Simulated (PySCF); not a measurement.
## NMR shielding calculation, with input and output: C4H7F3Ge

C4H7F3Ge, SMILES C=C[CH2][GeH2][C](F)(F)F, computed with GIAO KT2/6-31G* NMR shielding, non-relativistic, gas phase (PySCF 2.14.0).

The geometry comes from this level: GFN2-xTB. It belongs to a series of runs on one base structure; here: KT2/6-31G*; guess vsap. Figures and captions count atoms from 1; the log counts them from 0 in places.

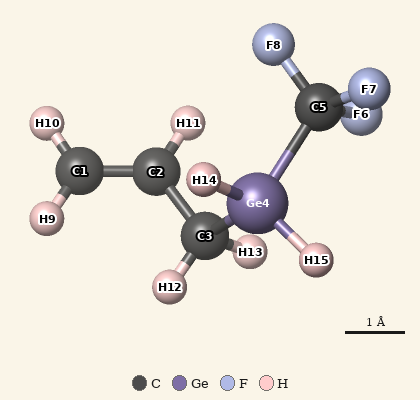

Fig. 1: The structure (ball-and-stick view, seen at a tilt; atoms are numbered from 1 in the order of the input). Sticks mark near contacts. Bond lengths as drawn: C–C 1.32 to 1.49 Å, C–F 1.35 Å, C–Ge 1.99 to 2.01 Å, C–H 1.08 to 1.09 Å and Ge–H 1.50 Å.

Summary

- outcome: converged
- total energy: −2547.985481 hartree
- HOMO: −6.03 eV
- LUMO: −0.76 eV
- dipole moment: 2.16 D
- isotropic shielding, C: 63.1 to 170.7 ppm
- isotropic shielding, Ge: 1618.9 ppm
- isotropic shielding, F: 230.1 to 237.1 ppm
- isotropic shielding, H: 26.1 to 30.3 ppm
- hardware: 1 CPU thread, shared host
- wall time: 61 s
- peak memory: 0.66 GiB

Notes

Settings chosen away from the usual ones: KT2/6-31G*; guess vsap. Spin–orbit coupling is left out, which matters for the heavy atoms.

Input
```
{"job": {"kind": "nmr", "xc": "KT2", "basis": "6-31G*", "pop": false, "scf": {"guess": "vsap"}}, "charge": 0, "multiplicity": 1}
C      2.431210    -0.840142     0.074701
C      1.148130    -0.840927    -0.238080
C      0.453516     0.284292    -0.930789
Ge    -0.755566     1.244623     0.324156
C     -2.025878    -0.108413     1.094530
F     -2.563308    -0.901687     0.146546
F     -3.058560     0.461146     1.741337
F     -1.429434    -0.928737     1.979084
H      3.073822    -0.009894    -0.170451
H      2.892187    -1.673062     0.576516
H      0.526507    -1.690184     0.016847
H      1.176187     0.989341    -1.341458
H     -0.159907    -0.097958    -1.750832
H     -0.072184     1.840967     1.520269
H     -1.641136     2.278624    -0.316116
```

The first line tells a small driver script what to run in PySCF; the rest is the geometry in Å.

Launch command:
```bash
OMP_NUM_THREADS=1 python <driver script> task.json out
```

The program's output
```
final grid: 130288 points
cycle   1  E = -2543.3440653736  dE =  3.411e+00  |g| = 3.756e+00  |ddm| = 9.676e+00
cycle   2  E = -2514.9864261509  dE =  2.836e+01  |g| = 9.548e+00  |ddm| = 1.476e+01
cycle   3  E = -2542.0325104768  dE = -2.705e+01  |g| = 4.013e+00  |ddm| = 1.246e+01
cycle   4  E = -2537.6456799538  dE =  4.387e+00  |g| = 4.551e+00  |ddm| = 1.259e+01
cycle   5  E = -2547.8115483362  dE = -1.017e+01  |g| = 9.185e-01  |ddm| = 1.175e+01
cycle   6  E = -2547.7622221407  dE =  4.933e-02  |g| = 1.040e+00  |ddm| = 1.541e+00
cycle   7  E = -2547.9842549576  dE = -2.220e-01  |g| = 6.958e-02  |ddm| = 9.014e-01
cycle   8  E = -2547.9840699719  dE =  1.850e-04  |g| = 7.008e-02  |ddm| = 1.298e-01
cycle   9  E = -2547.9853731349  dE = -1.303e-03  |g| = 2.019e-02  |ddm| = 7.668e-02
cycle  10  E = -2547.9854389916  dE = -6.586e-05  |g| = 1.303e-02  |ddm| = 2.663e-02
cycle  11  E = -2547.9854761693  dE = -3.718e-05  |g| = 5.120e-03  |ddm| = 1.300e-02
cycle  12  E = -2547.9854810125  dE = -4.843e-06  |g| = 8.239e-04  |ddm| = 4.291e-03
cycle  13  E = -2547.9854811405  dE = -1.280e-07  |g| = 2.266e-04  |ddm| = 7.944e-04
cycle  14  E = -2547.9854811529  dE = -1.238e-08  |g| = 7.691e-05  |ddm| = 2.803e-04
cycle  15  E = -2547.9854811527  dE =  2.024e-10  |g| = 8.191e-05  |ddm| = 1.603e-04
cycle  16  E = -2547.9854811545  dE = -1.776e-09  |g| = 5.848e-06  |ddm| = 8.681e-05
cycle  17  E = -2547.9854811545  dE = -6.366e-12  |g| = 3.705e-06  |ddm| = 8.882e-06
converged SCF energy = -2547.9854811545

GIAO shielding tensors (ppm)
atom      isotropic    diamagn.    paramagn.     s11        s22        s33       span
  0 C       92.557     257.312    -164.755      4.768    107.997    164.908    160.139
  1 C       76.746     254.317    -177.571    -19.365     80.821    168.781    188.146
  2 C      170.740     248.357     -77.618    155.912    166.772    189.536     33.624
  3 Ge    1618.914    2763.964   -1145.050   1549.196   1613.200   1694.347    145.151
  4 C       63.101     244.514    -181.413     59.504     60.769     69.030      9.526
  5 F      237.123     475.635    -238.512    148.258    230.797    332.315    184.057
  6 F      235.958     470.186    -234.228    148.295    224.019    335.561    187.266
  7 F      230.139     476.309    -246.170    144.285    220.530    325.601    181.316
  8 H       27.296      31.884      -4.588     24.289     26.271     31.329      7.041
  9 H       27.531      30.150      -2.618     24.606     26.274     31.715      7.109
 10 H       26.102      32.128      -6.026     23.891     24.588     29.828      5.938
 11 H       30.265      31.111      -0.846     26.098     28.829     35.866      9.768
 12 H       30.072      30.348      -0.277     26.119     28.462     35.635      9.516
 13 H       28.054      30.362      -2.308     21.845     23.165     39.152     17.308
 14 H       27.725      29.324      -1.600     21.121     22.726     39.328     18.208
```

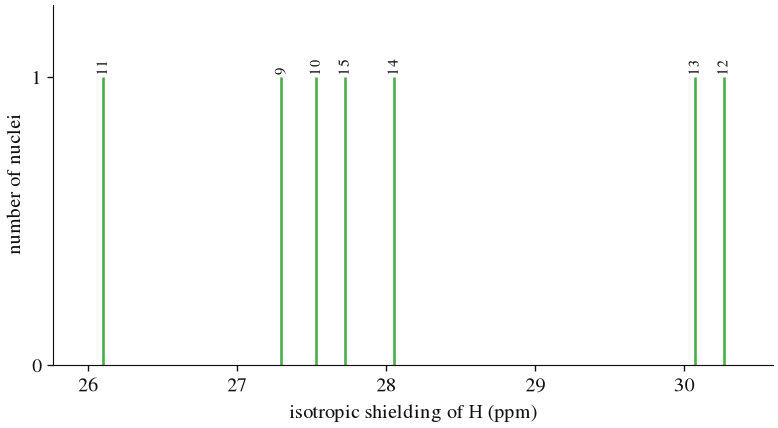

Fig. 2: Isotropic shieldings of the hydrogen nuclei in this fixed geometry, labelled by atom number; shielding grows to the right, so chemical shift grows to the left. The least shielded is H11 (26.1 ppm), the most shielded H12 (30.3 ppm).

Hardware used: one thread of Arm Neoverse N1. The machine was shared with other jobs.
